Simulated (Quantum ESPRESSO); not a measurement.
# Carriers in ZnH2 (invented, CdI2 type), part 4 of 7

How do electrons and holes move in ZnH2 (invented, CdI2 type)? Find the band edges, their curvature and the transport coefficients against doping.

Quantum ESPRESSO 7.5; DFT PBEsol, scalar-relativistic, plane waves, GBRV ultrasoft pseudopotentials.

So far, gap on the ground-state mesh (eV): step 2 (a first look on a coarse mesh) 1.67; step 3 (relaxing the structure) 1.72. The relaxed cell has a = 2.739, c = 4.262 Å (conventional setting).

## Step 5: Bands over the whole zone

Transport needs the bands over the whole zone. They are solved at fixed density on 18×18×10 points, with empty bands.

nscf.in

```
 &control
  verbosity = 'high'
    calculation='nscf',
    prefix='x',
    outdir='./tmp',
    pseudo_dir='./pseudo',
 /
 &system
  nbnd = 20
    ibrav=0,
    nat=3,
    ntyp=2,
    ecutwfc=45.0,
    ecutrho=270.0,
    occupations='fixed',
 /
 &electrons
  diago_full_acc = .true.
  diago_thr_init = 1.0d-9
    conv_thr=1.0d-12,
    mixing_beta=0.7,
    electron_maxstep=100,
 /
ATOMIC_SPECIES
 Zn     65.3800  Zn.upf
 H       1.0080  H.upf
CELL_PARAMETERS angstrom
     2.738822204    0.000000000    0.000000000
    -1.369411102    2.371889605    0.000000000
     0.000000000    0.000000000    4.262202434
ATOMIC_POSITIONS crystal
 Zn     0.000000000   0.000000000   0.000000000
 H      0.333333333   0.666666667   0.231082425
 H      0.666666667   0.333333333   0.768917575
K_POINTS automatic
 18 18 10 0 0 0
```

On the command line:

```
$ OMP_NUM_THREADS=1 mpirun -n 4 pw.x -nk 4 -in nscf.in > nscf.out
```

Output:

```text
[banner, memory and clock lines left out]
Program PWSCF v.7.5

     Atomic positions and unit cell read from directory:
     ./tmp/x.save/

     Message from routine setup:
     using ibrav=0 with symmetry is DISCOURAGED, use correct ibrav instead

     G-vector sticks info

     bravais-lattice index     =            0
     lattice parameter (alat)  =       5.1756  a.u.
     unit-cell volume          =     186.8482 (a.u.)^3
     number of atoms/cell      =            3
     number of atomic types    =            2
     number of electrons       =        22.00
     number of Kohn-Sham states=           20
     kinetic-energy cutoff     =      45.0000  Ry
     charge density cutoff     =     270.0000  Ry
     Exchange-correlation= SLA  PW   PSX  PSC
                           (   1   4  10   8   0   0   0)

     celldm(1)=   5.175624  celldm(2)=   0.000000  celldm(3)=   0.000000
     celldm(4)=   0.000000  celldm(5)=   0.000000  celldm(6)=   0.000000

     crystal axes: (cart. coord. in units of alat)
               a(1) = (   1.000000   0.000000   0.000000 )
               a(2) = (  -0.500000   0.866025   0.000000 )
               a(3) = (   0.000000   0.000000   1.556217 )

     reciprocal axes: (cart. coord. in units 2 pi/alat)
               b(1) = (  1.000000  0.577350 -0.000000 )
               b(2) = (  0.000000  1.154701  0.000000 )
               b(3) = (  0.000000 -0.000000  0.642584 )

     PseudoPot. # 1 for Zn read from file:
     ./pseudo/Zn.upf
     Pseudo is Ultrasoft, Zval = 20.0
     Using radial grid of  943 points,  6 beta functions with:
                l(1) =   0
                l(2) =   0
                l(3) =   1
                l(4) =   1
                l(5) =   2
                l(6) =   2
     Q(r) pseudized with  8 coefficients,  rinner =    1.100   1.100   1.100
                                                       1.100   1.100

     PseudoPot. # 2 for H  read from file:
     ./pseudo/H.upf
     Pseudo is Ultrasoft, Zval =  1.0
     Using radial grid of  615 points,  2 beta functions with:
                l(1) =   0
                l(2) =   0
     Q(r) pseudized with  8 coefficients,  rinner =    0.700

     atomic species   valence    mass     pseudopotential
     Zn               20.00    65.38000     Zn( 1.00)
     H                 1.00     1.00800     H ( 1.00)

     12 Sym. Ops., with inversion, found

   Cartesian axes

     site n.     atom                  positions (alat units)
         1        Zn     tau(   1) = (   0.0000000   0.0000000   0.0000000  )
         2        H      tau(   2) = (  -0.0000000   0.5773503   0.3596145  )
         3        H      tau(   3) = (   0.5000000   0.2886751   1.1966028  )

   Crystallographic axes

     site n.     atom                  positions (cryst. coord.)
         1        Zn     tau(   1) = (  0.0000000  0.0000000  0.0000000  )
         2        H      tau(   2) = (  0.3333333  0.6666667  0.2310824  )
         3        H      tau(   3) = (  0.6666667  0.3333333  0.7689176  )

     number of k points=   330
                       cart. coord. in units 2pi/alat
        k(    1) = (   0.0000000   0.0000000   0.0000000), wk =   0.0006173
        k(    2) = (   0.0000000   0.0000000   0.0642584), wk =   0.0012346
        k(    3) = (   0.0000000   0.0000000   0.1285168), wk =   0.0012346
        k(    4) = (   0.0000000   0.0000000   0.1927751), wk =   0.0012346
        k(    5) = (   0.0000000   0.0000000   0.2570335), wk =   0.0012346
        k(    6) = (   0.0000000   0.0000000  -0.3212919), wk =   0.0006173
        [...]

                       cryst. coord.
        k(    1) = (   0.0000000   0.0000000   0.0000000), wk =   0.0006173
        k(    2) = (   0.0000000   0.0000000   0.1000000), wk =   0.0012346
        k(    3) = (   0.0000000   0.0000000   0.2000000), wk =   0.0012346
        k(    4) = (   0.0000000   0.0000000   0.3000000), wk =   0.0012346
        k(    5) = (   0.0000000   0.0000000   0.4000000), wk =   0.0012346
        k(    6) = (   0.0000000   0.0000000  -0.5000000), wk =   0.0006173
        [...]

     Dense  grid:    14053 G-vectors     FFT dimensions: (  27,  27,  45)

     Smooth grid:     7571 G-vectors     FFT dimensions: (  24,  24,  36)

     Dynamical RAM for                 wfc:       0.29 MB

     Dynamical RAM for     wfc (w. buffer):       0.29 MB

     Dynamical RAM for           str. fact:       0.43 MB

     Dynamical RAM for           local pot:       0.00 MB

     Dynamical RAM for          nlocal pot:       0.32 MB

     Dynamical RAM for                qrad:       2.64 MB

     Dynamical RAM for          rho,v,vnew:       1.39 MB

     Dynamical RAM for           G-vectors:       0.86 MB

     Dynamical RAM for          h,s,v(r/c):       0.07 MB

     Dynamical RAM for          <psi|beta>:       0.01 MB

     Dynamical RAM for                 psi:       0.58 MB

     Dynamical RAM for                hpsi:       0.58 MB

     Dynamical RAM for                spsi:       0.58 MB

     Dynamical RAM for      wfcinit/wfcrot:       0.59 MB

     Dynamical RAM for           addusdens:      10.24 MB

     The potential is recalculated from file :
     ./tmp/x.save/charge-density

     Starting wfcs are   15 randomized atomic wfcs +    5 random wfcs

     Band Structure Calculation
     Davidson diagonalization with overlap

     Computing kpt #:     1  of    83 on this pool

     Computing kpt #:     2  of    83 on this pool

     Computing kpt #:     3  of    83 on this pool

     Computing kpt #:     4  of    83 on this pool

     Computing kpt #:     5  of    83 on this pool

     Computing kpt #:     6  of    83 on this pool

     Computing kpt #:     7  of    83 on this pool

     Computing kpt #:     8  of    83 on this pool

     Computing kpt #:     9  of    83 on this pool

     Computing kpt #:    10  of    83 on this pool

     Computing kpt #:    11  of    83 on this pool

     Computing kpt #:    12  of    83 on this pool

     Computing kpt #:    13  of    83 on this pool

     Computing kpt #:    14  of    83 on this pool

     Computing kpt #:    15  of    83 on this pool

     Computing kpt #:    16  of    83 on this pool

[...]
Computing kpt #:    76  of    83 on this pool

     Computing kpt #:    77  of    83 on this pool

     Computing kpt #:    78  of    83 on this pool

     Computing kpt #:    79  of    83 on this pool

     Computing kpt #:    80  of    83 on this pool

     Computing kpt #:    81  of    83 on this pool

     Computing kpt #:    82  of    83 on this pool

     Computing kpt #:    83  of    83 on this pool

     ethr =  1.00E-09,  avg # of iterations = 18.6

     End of band structure calculation

          k = 0.0000 0.0000 0.0000 (   965 PWs)   bands (ev):

  -119.3555 -73.6848 -73.6706 -73.6706  -4.3390  -0.8655  -0.8425  -0.8425
    -0.3763  -0.3763   2.5305   9.8202  19.5466  20.8948  23.3786  23.3786
    25.4044  25.4044  29.9430  30.5436

          k = 0.0000 0.0000 0.0643 (   965 PWs)   bands (ev):

  -119.3555 -73.6848 -73.6707 -73.6707  -4.3010  -0.8539  -0.8424  -0.8424
    -0.3767  -0.3767   2.3101  10.1983  19.5409  20.7973  23.4187  23.4187
    25.4532  25.4532  28.4207  30.7424

          k = 0.0000 0.0000 0.1285 (   959 PWs)   bands (ev):

  -119.3555 -73.6847 -73.6707 -73.6707  -4.1966  -0.8422  -0.8422  -0.8166
    -0.3774  -0.3774   1.7769  11.2051  19.4047  20.5928  23.5281  23.5281
    25.5927  25.5927  26.5432  29.9444

          k = 0.0000 0.0000 0.1928 (   965 PWs)   bands (ev):

  -119.3555 -73.6847 -73.6707 -73.6707  -4.0560  -0.8420  -0.8420  -0.7469
    -0.3783  -0.3783   1.1604  12.6119  18.7766  20.5602  23.6736  23.6736
    24.9119  25.7965  25.7965  29.3013

     [... levels at further points cut ...]
          k =-0.2778 0.5453-0.2570 (   948 PWs)   bands (ev):

  -119.3535 -73.6869 -73.6831 -73.6822  -1.5489  -1.2449  -0.8637  -0.6779
    -0.4104   3.5934   4.9834   8.4241  10.5441  11.6323  12.8064  22.0536
    23.3596  25.7558  27.0701  28.5726

     highest occupied, lowest unoccupied level (ev):     5.8026    7.5273

     XML data file, pseudopotentials, collected wavefunctions
```

It took 11 s on 4 MPI ranks of Arm Neoverse V1, shared host; peak memory 0.08 GiB.

This step gave:

```
gap on the band mesh : 1.725 eV
```

## Step 6: Bands along a path

Eigenvalues along a path through the zone show the dispersion between the points of the mesh.

A path through the symmetry points, for the eye.

bands.in, as its differences from nscf.in of step 5:

```diff
@@ -2,3 +2,3 @@
   verbosity = 'high'
-    calculation='nscf',
+    calculation='bands',
     prefix='x',
@@ -34,3 +34,12 @@
  H      0.666666667   0.333333333   0.768917575
-K_POINTS automatic
- 18 18 10 0 0 0
+K_POINTS crystal
+ 75
+   0.000000000  0.000000000  0.000000000 1
+   0.062500000  0.000000000  0.000000000 1
+   0.125000000  0.000000000  0.000000000 1
+   0.187500000  0.000000000  0.000000000 1
+   0.250000000  0.000000000  0.000000000 1
+   0.312500000  0.000000000  0.000000000 1
+   0.375000000  0.000000000  0.000000000 1
+   0.437500000  0.000000000  0.000000000 1
+      [... 67 more points cut here ...]
```

On the command line:

```
$ OMP_NUM_THREADS=1 mpirun -n 4 pw.x -nk 4 -in bands.in > bands.out
```

Output:

```text
[banner, memory and clock lines left out]
Program PWSCF v.7.5

     Atomic positions and unit cell read from directory:
     ./tmp/x.save/

     Message from routine setup:
     using ibrav=0 with symmetry is DISCOURAGED, use correct ibrav instead

     G-vector sticks info

     bravais-lattice index     =            0
     lattice parameter (alat)  =       5.1756  a.u.
     unit-cell volume          =     186.8482 (a.u.)^3
     number of atoms/cell      =            3
     number of atomic types    =            2
     number of electrons       =        22.00
     number of Kohn-Sham states=           20
     kinetic-energy cutoff     =      45.0000  Ry
     charge density cutoff     =     270.0000  Ry
     Exchange-correlation= SLA  PW   PSX  PSC
                           (   1   4  10   8   0   0   0)

     celldm(1)=   5.175624  celldm(2)=   0.000000  celldm(3)=   0.000000
     celldm(4)=   0.000000  celldm(5)=   0.000000  celldm(6)=   0.000000

     crystal axes: (cart. coord. in units of alat)
               a(1) = (   1.000000   0.000000   0.000000 )
               a(2) = (  -0.500000   0.866025   0.000000 )
               a(3) = (   0.000000   0.000000   1.556217 )

     reciprocal axes: (cart. coord. in units 2 pi/alat)
               b(1) = (  1.000000  0.577350 -0.000000 )
               b(2) = (  0.000000  1.154701  0.000000 )
               b(3) = (  0.000000 -0.000000  0.642584 )

     PseudoPot. # 1 for Zn read from file:
     ./pseudo/Zn.upf
     Pseudo is Ultrasoft, Zval = 20.0
     Using radial grid of  943 points,  6 beta functions with:
                l(1) =   0
                l(2) =   0
                l(3) =   1
                l(4) =   1
                l(5) =   2
                l(6) =   2
     Q(r) pseudized with  8 coefficients,  rinner =    1.100   1.100   1.100
                                                       1.100   1.100

     PseudoPot. # 2 for H  read from file:
     ./pseudo/H.upf
     Pseudo is Ultrasoft, Zval =  1.0
     Using radial grid of  615 points,  2 beta functions with:
                l(1) =   0
                l(2) =   0
     Q(r) pseudized with  8 coefficients,  rinner =    0.700

     atomic species   valence    mass     pseudopotential
     Zn               20.00    65.38000     Zn( 1.00)
     H                 1.00     1.00800     H ( 1.00)

     12 Sym. Ops., with inversion, found

   Cartesian axes

     site n.     atom                  positions (alat units)
         1        Zn     tau(   1) = (   0.0000000   0.0000000   0.0000000  )
         2        H      tau(   2) = (  -0.0000000   0.5773503   0.3596145  )
         3        H      tau(   3) = (   0.5000000   0.2886751   1.1966028  )

   Crystallographic axes

     site n.     atom                  positions (cryst. coord.)
         1        Zn     tau(   1) = (  0.0000000  0.0000000  0.0000000  )
         2        H      tau(   2) = (  0.3333333  0.6666667  0.2310824  )
         3        H      tau(   3) = (  0.6666667  0.3333333  0.7689176  )

     number of k points=    75
                       cart. coord. in units 2pi/alat
        k(    1) = (   0.0000000   0.0000000   0.0000000), wk =   0.0266667
        k(    2) = (   0.0625000   0.0360844   0.0000000), wk =   0.0266667
        k(    3) = (   0.1250000   0.0721688   0.0000000), wk =   0.0266667
        k(    4) = (   0.1875000   0.1082532   0.0000000), wk =   0.0266667
        k(    5) = (   0.2500000   0.1443376   0.0000000), wk =   0.0266667
        k(    6) = (   0.3125000   0.1804220   0.0000000), wk =   0.0266667
        [...]

                       cryst. coord.
        k(    1) = (   0.0000000   0.0000000   0.0000000), wk =   0.0266667
        k(    2) = (   0.0625000   0.0000000   0.0000000), wk =   0.0266667
        k(    3) = (   0.1250000   0.0000000   0.0000000), wk =   0.0266667
        k(    4) = (   0.1875000   0.0000000   0.0000000), wk =   0.0266667
        k(    5) = (   0.2500000   0.0000000   0.0000000), wk =   0.0266667
        k(    6) = (   0.3125000   0.0000000   0.0000000), wk =   0.0266667
        [...]

     Dense  grid:    14053 G-vectors     FFT dimensions: (  27,  27,  45)

     Smooth grid:     7571 G-vectors     FFT dimensions: (  24,  24,  36)

     Dynamical RAM for                 wfc:       0.29 MB

     Dynamical RAM for     wfc (w. buffer):       0.29 MB

     Dynamical RAM for           str. fact:       0.43 MB

     Dynamical RAM for           local pot:       0.00 MB

     Dynamical RAM for          nlocal pot:       0.32 MB

     Dynamical RAM for                qrad:       2.64 MB

     Dynamical RAM for          rho,v,vnew:       1.39 MB

     Dynamical RAM for           G-vectors:       0.86 MB

     Dynamical RAM for          h,s,v(r/c):       0.07 MB

     Dynamical RAM for          <psi|beta>:       0.01 MB

     Dynamical RAM for                 psi:       0.58 MB

     Dynamical RAM for                hpsi:       0.58 MB

     Dynamical RAM for                spsi:       0.58 MB

     Dynamical RAM for      wfcinit/wfcrot:       0.59 MB

     Dynamical RAM for           addusdens:      10.24 MB

     The potential is recalculated from file :
     ./tmp/x.save/charge-density

     Starting wfcs are   15 randomized atomic wfcs +    5 random wfcs

     Band Structure Calculation
     Davidson diagonalization with overlap

     Computing kpt #:     1  of    19 on this pool

     Computing kpt #:     2  of    19 on this pool

     Computing kpt #:     3  of    19 on this pool

     Computing kpt #:     4  of    19 on this pool

     Computing kpt #:     5  of    19 on this pool

     Computing kpt #:     6  of    19 on this pool

     Computing kpt #:     7  of    19 on this pool

     Computing kpt #:     8  of    19 on this pool

     Computing kpt #:     9  of    19 on this pool

     Computing kpt #:    10  of    19 on this pool

     Computing kpt #:    11  of    19 on this pool

     Computing kpt #:    12  of    19 on this pool

     Computing kpt #:    13  of    19 on this pool

     Computing kpt #:    14  of    19 on this pool

     Computing kpt #:    15  of    19 on this pool

     Computing kpt #:    16  of    19 on this pool

     Computing kpt #:    17  of    19 on this pool

     Computing kpt #:    18  of    19 on this pool

     Computing kpt #:    19  of    19 on this pool

     ethr =  1.00E-09,  avg # of iterations = 19.8

     End of band structure calculation

          k = 0.0000 0.0000 0.0000 (   965 PWs)   bands (ev):

  -119.3555 -73.6848 -73.6706 -73.6706  -4.3390  -0.8655  -0.8425  -0.8425
    -0.3763  -0.3763   2.5305   9.8202  19.5466  20.8948  23.3786  23.3786
    25.4044  25.4044  29.9430  30.5436

          k = 0.0625 0.0361 0.0000 (   965 PWs)   bands (ev):

  -119.3554 -73.6847 -73.6715 -73.6709  -4.2354  -0.8736  -0.8492  -0.8177
    -0.4390  -0.3808   2.6935   9.9038  18.9586  20.0985  22.4577  22.9370
    26.4538  26.7584  29.4970  30.1408

          k = 0.1250 0.0722 0.0000 (   963 PWs)   bands (ev):

  -119.3552 -73.6845 -73.6737 -73.6714  -3.9286  -0.9664  -0.8044  -0.7465
    -0.5767  -0.3933   3.1351  10.1557  17.1274  18.8814  21.0888  22.6194
    26.9951  28.0832  28.9875  29.7975

          k = 0.1875 0.1083 0.0000 (   959 PWs)   bands (ev):

  -119.3549 -73.6841 -73.6770 -73.6723  -3.4351  -1.1045  -0.7531  -0.6956
    -0.6387  -0.4111   3.7651  10.5780  14.8228  17.7298  19.8169  22.1292
    25.1468  27.2880  28.6625  30.3409

     [... levels at further points cut ...]
          k = 0.3333 0.5774 0.0000 (   954 PWs)   bands (ev):

  -119.3535 -73.6852 -73.6852 -73.6822  -1.3971  -1.3971  -0.7588  -0.7588
    -0.4523   4.1535   4.1535   7.5273  13.3772  13.3772  14.3234  17.8408
    17.8408  19.8930  32.1709  32.1709

     XML data file, pseudopotentials, collected wavefunctions
```

Wall time 3.3 s (4 MPI ranks); peak memory 0.08 GiB; 13 s of CPU time.

The electronic bands at the labelled points (eV, zero at the Fermi or highest occupied level of the dense run; v1 is the highest filled band, c1 the lowest empty one):

```
    point     v2     v1    c1     c2     c3     c4
        Γ  -6.18  -3.27  4.02  13.74  15.09  17.58
        M  -4.65  -1.39  4.31   5.40   9.27  10.82
        K  -1.65  -1.65  1.73   7.58   7.58   8.52
        Γ  -6.18  -3.27  4.02  13.74  15.09  17.58
        A  -6.18  -5.37  9.86  10.46  15.02  17.60
        L  -4.24  -1.02  2.76   2.99  11.29  12.44
        H  -1.34  -1.34  2.49   5.45   5.45   5.67
        A  -6.18  -5.37  9.86  10.46  15.02  17.60
jump to L  -4.24  -1.02  2.76   2.99  11.29  12.44
        M  -4.65  -1.39  4.31   5.40   9.27  10.82
jump to H  -1.34  -1.34  2.49   5.45   5.45   5.67
        K  -1.65  -1.65  1.73   7.58   7.58   8.52
```

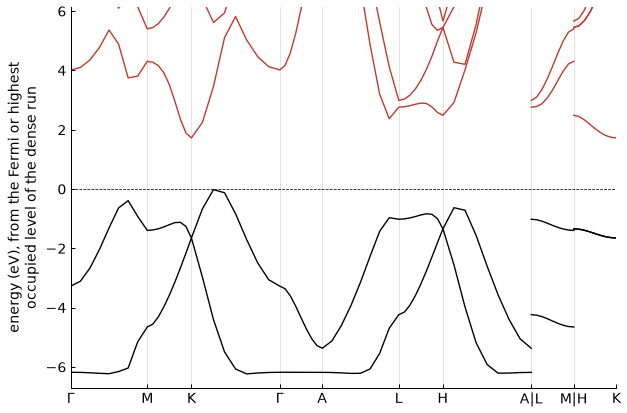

Electronic bands along the path; lines of filled and empty bands in two colours.

The path shows an indirect gap of 1.74 eV (valence top between K and Γ, conduction bottom at K). The least direct gap is 2.92 eV.

(Part 4 of 7 ends here.)

[Launcher and loader lines and one remark on files are left out of these logs.]

[Logs are printed without paths, hosts, clocks, repeated set-up lines and the standing remarks that a program may print on its own settings, such as how far it seeks lower states.]

[Hosts, paths, dates, database ids (printed as entryN), source tags and the programs' standing remarks are cut or masked in the printed files.]
